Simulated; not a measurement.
```xyz
6
charge -1, multiplicity 1
C     1.0929   -2.0221    1.0665
C     0.5549   -1.0268    0.5415
Si   -0.2089    0.3866   -0.2039
H    -1.4591    0.0854   -0.9850
H     0.6597    1.1245   -1.1861
H    -0.6395    1.4524    0.7670
```

Describe the molecule in this file.

It has 6 atoms: 2 carbon, 3 hydrogen and 1 silicon (C2H3Si(-)). The point group is C3v. Coordination: 1 C linear; 1 Si tetrahedral.

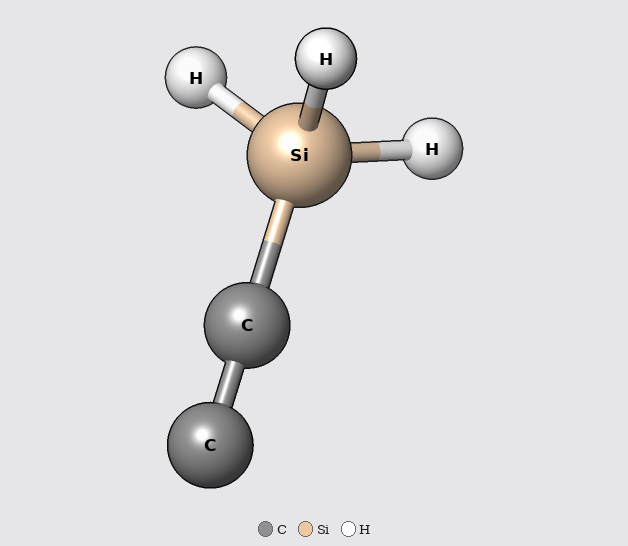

Source: calculation with the program.

Cost: the PBE-D4/def2-TZVPPD run behind this (6 atoms in its input) took 1.4 s of wall time on 2 threads of Arm Neoverse V2. The host was shared, and the program was a development build.
